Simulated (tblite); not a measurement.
## Run report: C6H12BrNSi, geometry relaxation (part 1 of 3)

System: C6H12BrNSi.
Method: GFN2-xTB geometry optimisation, gas phase (tblite 0.8.0).

It belongs to a series of runs on one base structure; here: F replaced by Br.

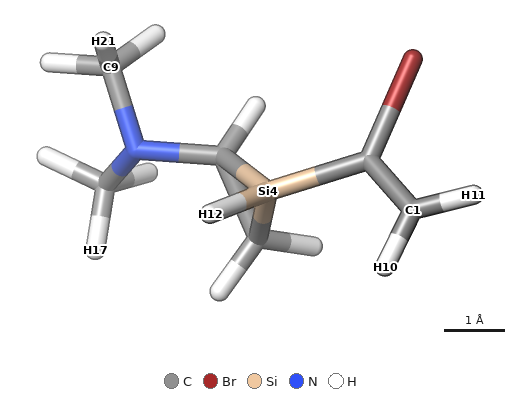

*The starting structure (stick view, seen at a tilt; atoms are numbered from 1 in the order of the input).*

Bond lengths as drawn: Br–C 1.92 Å, C–C 1.34 to 1.50 Å, C–H 1.09 to 1.14 Å, C–N 1.45 to 1.46 Å, C–Si 1.82 to 1.87 Å and H–Si 1.48 Å.

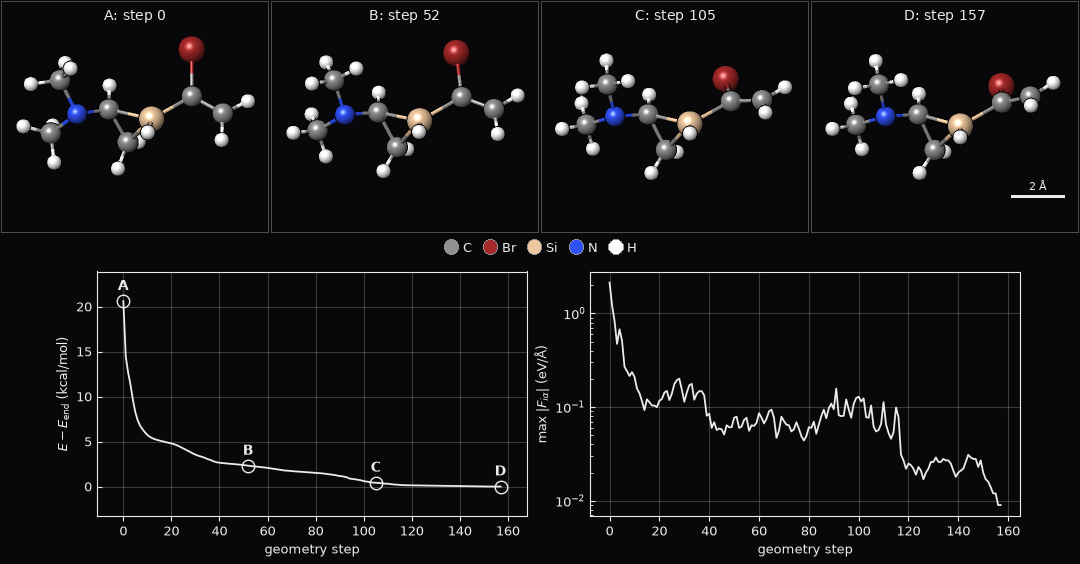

*Frames of the relaxation (ball-and-stick view, seen at a tilt) above the curves, on which the letters mark them (steps are counted from 0).*

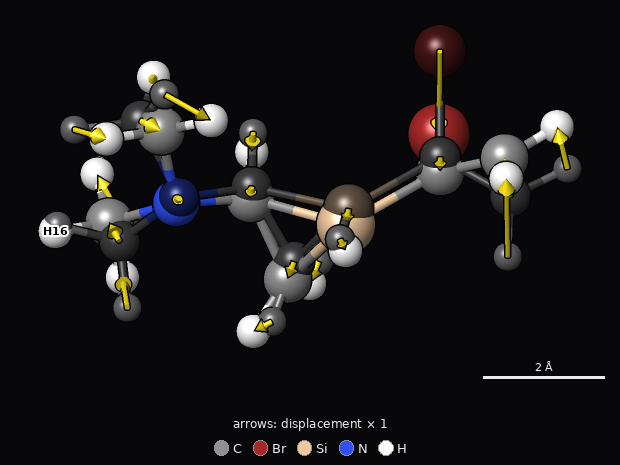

*Start (faint) and end (solid) with the displacements as yellow arrows, at true length (ball-and-stick view, seen at a tilt). The two geometries are laid on each other by the best rigid fit.*

The largest move after the best rigid fit is that of Br3, 1.83 Å. Largest moves by element: Br 1.83 Å, H 1.67 Å, C 0.80 Å, Si 0.28 Å, N 0.22 Å. Distances before and after: C2–Si4 1.820 → 1.878 Å, C5–H14 1.135 → 1.081 Å, Si4–C5 1.841 → 1.882 Å, C8–H16 1.128 → 1.090 Å. Among the angles that change: C1–C2–Si4 117.8° → 126.6°, Br3–C2–Si4 122.7° → 114.5°, C6–Si4–H12 114.8° → 122.1°. Over 157 geometry steps the energy falls by 20.6 kcal/mol. The largest force component goes from 2.1 to 0.009 eV/Å. (Atoms are counted from 1 in the order of the input.)

The input and output of the run follow.

## The input
```
{"job": {"kind": "relax", "xc": "GFN2-xTB", "basis": "xTB"}, "charge": 0, "multiplicity": 1}
C      3.974100     0.114100     0.464400
C      2.779300     0.720900     0.357300
Br     2.704900     2.584900    -0.081400
Si     1.288900    -0.277800     0.662500
C      0.476200    -0.969700    -0.837100
C     -0.312100     0.141600    -0.205600
N     -1.531300    -0.213800     0.484000
C     -2.454400    -0.847300    -0.452800
C     -2.244500     0.970700     0.948200
H      3.970300    -0.950400     0.728600
H      4.905900     0.656300     0.294000
H      1.128200    -1.011400     1.942000
H      0.156700    -2.016400    -0.730800
H      0.923500    -0.766900    -1.860700
H     -0.313000     1.141000    -0.715600
H     -3.513300    -0.698100    -0.095400
H     -2.271700    -1.950700    -0.499900
H     -2.363100    -0.380100    -1.469800
H     -3.345700     0.746900     1.035400
H     -2.061300     1.758000     0.204800
H     -1.906300     1.265000     1.982000
```

The first line tells a small driver script what to run in tblite; the rest is the geometry in Å.

Launched with:
```bash
OMP_NUM_THREADS=1 python <driver script> task.json out
```

## Output
```
step      E/eV     max force
  0    -750.19053    2.486
  1    -750.45671    1.269
  2    -750.53489    0.884
  3    -750.59404    0.559
  4    -750.66773    0.685
  5    -750.72552    0.521
  6    -750.76587    0.385
  7    -750.79109    0.283
  8    -750.80833    0.340
  9    -750.82272    0.315
 10    -750.83517    0.250
 11    -750.84430    0.206
 12    -750.85057    0.153
 13    -750.85534    0.158
 14    -750.85928    0.129
 15    -750.86247    0.139
 16    -750.86522    0.123
 17    -750.86790    0.140
 18    -750.87071    0.134
 19    -750.87354    0.112
 20    -750.87640    0.119
 21    -750.87961    0.163
 22    -750.88363    0.204
 23    -750.88875    0.206
 24    -750.89464    0.167
 25    -750.90041    0.171
 26    -750.90602    0.188
 27    -750.91205    0.196
 28    -750.91848    0.207
 29    -750.92479    0.166
 30    -750.93025    0.170
 31    -750.93462    0.201
 32    -750.93817    0.223
 33    -750.94144    0.208
 34    -750.94578    0.144
 35    -750.95141    0.163
 36    -750.95457    0.206
 37    -750.96012    0.233
 38    -750.96414    0.180
 39    -750.96746    0.109
 40    -750.96915    0.100
 41    -750.97051    0.081
 42    -750.97178    0.087
 43    -750.97284    0.068
 44    -750.97370    0.068
 45    -750.97458    0.069
 46    -750.97571    0.067
 47    -750.97679    0.072
 48    -750.97782    0.064
 49    -750.97896    0.077
 50    -750.98049    0.091
 51    -750.98231    0.086
 52    -750.98397    0.080
 53    -750.98527    0.069
 54    -750.98641    0.090
 55    -750.98754    0.095
 56    -750.98865    0.075
 57    -750.98972    0.084
 58    -750.99087    0.078
 59    -750.99232    0.087
 60    -750.99416    0.095
 61    -750.99615    0.095
 62    -750.99793    0.078
 63    -750.99955    0.081
 64    -751.00109    0.100
 65    -751.00272    0.135
 66    -751.00449    0.101
 67    -751.00660    0.059
 68    -751.00725    0.066
 69    -751.00849    0.097
 70    -751.00941    0.101
 71    -751.01044    0.074
 72    -751.01124    0.081
 73    -751.01191    0.078
 74    -751.01275    0.074
 75    -751.01344    0.078
 76    -751.01462    0.065
 77    -751.01553    0.054
 78    -751.01634    0.054
 79    -751.01706    0.066
 80    -751.01794    0.068
 81    -751.01886    0.069
 82    -751.01982    0.093
 83    -751.02086    0.072
 84    -751.02232    0.078
 85    -751.02341    0.080
 86    -751.02489    0.095
 87    -751.02651    0.086
 88    -751.02848    0.099
 89    -751.03091    0.114
 90    -751.03337    0.110
 91    -751.03444    0.199
 92    -751.03718    0.092
 93    -751.03941    0.095
 94    -751.04519    0.091
 95    -751.04703    0.130
 96    -751.04852    0.115
 97    -751.05008    0.098
 98    -751.05206    0.110
 99    -751.05435    0.127
100    -751.05759    0.130
101    -751.05972    0.151
102    -751.06117    0.160
103    -751.06357    0.090
104    -751.06494    0.087
105    -751.06573    0.113
106    -751.06645    0.067
107    -751.06743    0.057
108    -751.06874    0.062
109    -751.07024    0.077
110    -751.07003    0.127
111    -751.07226    0.090
112    -751.07305    0.063
113    -751.07451    0.065
114    -751.07505    0.075
115    -751.07624    0.104
116    -751.07707    0.080
117    -751.07754    0.039
118    -751.07775    0.028
119    -751.07795    0.024
120    -751.07811    0.028
121    -751.07826    0.026
122    -751.07840    0.023
123    -751.07856    0.026
124    -751.07873    0.028
125    -751.07891    0.025
126    -751.07907    0.022
127    -751.07918    0.029
128    -751.07927    0.028
129    -751.07937    0.030
130    -751.07952    0.027
131    -751.07976    0.029
132    -751.08008    0.029
133    -751.08040    0.032
134    -751.08065    0.029
135    -751.08082    0.029
136    -751.08097    0.028
137    -751.08115    0.028
138    -751.08134    0.025
139    -751.08152    0.021
140    -751.08167    0.026
141    -751.08182    0.028
142    -751.08198    0.026
143    -751.08219    0.036
144    -751.08244    0.044
145    -751.08270    0.036
146    -751.08295    0.038
147    -751.08315    0.033
148    -751.08332    0.032
149    -751.08349    0.036
150    -751.08366    0.025
151    -751.08379    0.020
152    -751.08386    0.018
153    -751.08391    0.017
154    -751.08394    0.016
155    -751.08398    0.015
156    -751.08402    0.010
157    -751.08404    0.010
```

## Trajectory as extended XYZ (Å, eV, eV/Å), 23 of the 158 frames kept, from step=0 to step=157
```
21
Properties=species:S:1:pos:R:3:forces:R:3 step=0 energy=-750.19053
C     3.9741    0.1141    0.4644   -0.5110   0.4780  -0.0760
C     2.7793    0.7209    0.3573    2.1320  -0.0400   0.0470
Br    2.7049    2.5849   -0.0814   -0.0520  -0.0860  -0.0230
Si    1.2889   -0.2778    0.6625   -0.7760  -0.5530   1.8770
C     0.4762   -0.9697   -0.8371    0.7730  -1.0820  -2.1010
C    -0.3121    0.1416   -0.2056   -0.5670   0.9810   0.6280
N    -1.5313   -0.2138    0.4840   -0.9280   0.1650  -0.5650
C    -2.4544   -0.8473   -0.4528   -0.6460  -0.7690  -0.4710
C    -2.2445    0.9707    0.9482   -0.0450   0.1180   1.1390
H     3.9703   -0.9504    0.7286    0.3150   0.7110  -0.2000
H     4.9059    0.6563    0.2940   -0.2660  -0.4630   0.1590
H     1.1282   -1.0114    1.9420    0.2530   0.2830  -0.5200
H     0.1567   -2.0164   -0.7308   -0.2690   0.7800  -0.2860
H     0.9235   -0.7669   -1.8607   -0.7280  -0.3020   1.2230
H    -0.3130    1.1410   -0.7156   -0.2960  -0.8950  -0.0830
H    -3.5133   -0.6981   -0.0954    1.0430  -0.4400  -0.5030
H    -2.2717   -1.9507   -0.4999   -0.0270   0.9020  -0.1660
H    -2.3631   -0.3801   -1.4698   -0.1730  -0.5380   0.5750
H    -3.3457    0.7469    1.0354    1.1740   0.4450  -0.0140
H    -2.0613    1.7580    0.2048   -0.3800   0.3820   0.4540
H    -1.9063    1.2650    1.9820   -0.0260  -0.0780  -1.0930
21
Properties=species:S:1:pos:R:3:forces:R:3 step=7 energy=-750.79109
C     4.0119    0.1444    0.4680    0.1600  -0.1260   0.0810
C     2.8207    0.7159    0.4089    0.1940   0.0010   0.0190
Br    2.6940    2.5649   -0.0862   -0.0500   0.0230   0.0170
Si    1.2468   -0.2547    0.7601   -0.0430  -0.1760  -0.0870
C     0.4932   -0.9778   -0.8128   -0.0700  -0.1510  -0.0650
C    -0.3417    0.1297   -0.1670    0.0270   0.1560  -0.0760
N    -1.6006   -0.1960    0.4337   -0.1660   0.1250  -0.0980
C    -2.4758   -0.8800   -0.5051   -0.1300  -0.0540  -0.1110
C    -2.2246    1.0041    0.9563   -0.1730   0.1210   0.1250
H     4.0582   -0.9029    0.7152    0.0580  -0.0440   0.0620
H     4.9655    0.6222    0.2974   -0.1780   0.1370  -0.0640
H     1.1845   -1.0355    1.9805    0.0890   0.0480  -0.0070
H     0.0535   -1.9588   -0.7976   -0.0560  -0.1840   0.1600
H     0.8669   -0.7696   -1.8098    0.0730   0.1420   0.1540
H    -0.3889    1.0321   -0.7743    0.0270   0.2420  -0.1440
H    -3.5042   -0.7953   -0.1557    0.0090  -0.1010  -0.0660
H    -2.2282   -1.9416   -0.5508    0.0950   0.0730  -0.0060
H    -2.4128   -0.4576   -1.5188   -0.0550  -0.0280   0.0340
H    -3.2864    0.8159    1.0850   -0.0850   0.0090   0.2040
H    -2.1359    1.8854    0.3010    0.1140  -0.1090  -0.0990
H    -1.8049    1.2722    1.9263    0.1620  -0.1030  -0.0340
21
Properties=species:S:1:pos:R:3:forces:R:3 step=14 energy=-750.85928
C     4.0367    0.1372    0.4861    0.0130  -0.0370  -0.0060
C     2.8336    0.6842    0.4313    0.0220   0.0390  -0.0680
Br    2.6826    2.5384   -0.0721   -0.0230  -0.0480   0.0200
Si    1.2336   -0.2685    0.7500   -0.0550   0.0290   0.0670
C     0.4535   -0.9908   -0.7977    0.0870  -0.0450  -0.0840
C    -0.3630    0.1517   -0.1846    0.0540   0.0040  -0.0340
N    -1.6359   -0.1642    0.3907    0.0150  -0.0630   0.0740
C    -2.4935   -0.8812   -0.5348   -0.0500  -0.0380  -0.0590
C    -2.2357    1.0196    0.9629   -0.0120   0.0590   0.0630
H     4.1196   -0.9072    0.7396    0.0580   0.0230   0.0370
H     4.9581    0.6610    0.2790   -0.0930   0.0230   0.0300
H     1.2289   -1.0213    1.9877   -0.0200   0.0110   0.0250
H     0.0138   -1.9747   -0.7765   -0.0160   0.0050   0.0200
H     0.8773   -0.7558   -1.7639    0.0040  -0.0880  -0.0710
H    -0.3875    1.0486   -0.8164    0.0400   0.0450   0.0270
H    -3.5233   -0.8562   -0.1872   -0.0160   0.0270   0.0510
H    -2.1831   -1.9245   -0.5686    0.0200  -0.0330  -0.0350
H    -2.4565   -0.4771   -1.5537   -0.0440   0.0730  -0.0530
H    -3.2889    0.8506    1.1733   -0.0060  -0.0620   0.0320
H    -2.1485    1.8979    0.3083   -0.0550   0.0520  -0.0670
H    -1.7308    1.2493    1.9008    0.0770   0.0240   0.0310
21
Properties=species:S:1:pos:R:3:forces:R:3 step=21 energy=-750.87961
C     4.0359    0.1315    0.4926    0.0270   0.0600   0.0330
C     2.8242    0.6558    0.4199    0.0030   0.0740   0.0500
Br    2.6632    2.5173   -0.0660   -0.0140  -0.0700  -0.0270
Si    1.2179   -0.2734    0.7570    0.0280  -0.0890  -0.0150
C     0.4654   -1.0002   -0.8068   -0.1160  -0.0010  -0.0360
C    -0.3588    0.1514   -0.2044    0.0610   0.0290  -0.0070
N    -1.6381   -0.1562    0.3674    0.1010  -0.0900   0.0910
C    -2.5052   -0.8715   -0.5510   -0.0140   0.0190  -0.0190
C    -2.2262    1.0219    0.9683    0.0190  -0.0220  -0.0190
H     4.1716   -0.9012    0.7731   -0.0510   0.0640  -0.0360
H     4.9279    0.7010    0.2870    0.0470  -0.0250   0.0130
H     1.2259   -1.0071    2.0084   -0.0440   0.0070  -0.0200
H    -0.0001   -1.9722   -0.7568    0.0150  -0.0150   0.0070
H     0.8861   -0.8135   -1.7895   -0.0310   0.0090   0.1220
H    -0.3651    1.0670   -0.8097    0.0270  -0.0330  -0.0450
H    -3.5246   -0.8681   -0.1741   -0.0230   0.0020   0.0520
H    -2.1738   -1.9087   -0.6129   -0.0180   0.0250  -0.0310
H    -2.5045   -0.4464   -1.5619   -0.0300   0.0700  -0.0600
H    -3.2640    0.8284    1.2344    0.0460  -0.0440   0.0390
H    -2.1964    1.8968    0.3016   -0.0320   0.0300  -0.0140
H    -1.6701    1.2644    1.8775    0.0010   0.0020  -0.0790
```

The GFN2-xTB geometry optimisation behind this (21 atoms in its input) needed 3.2 s of wall time on one thread of AMD EPYC 7R43, with a peak memory of 0.18 GiB. The host was shared with other jobs.
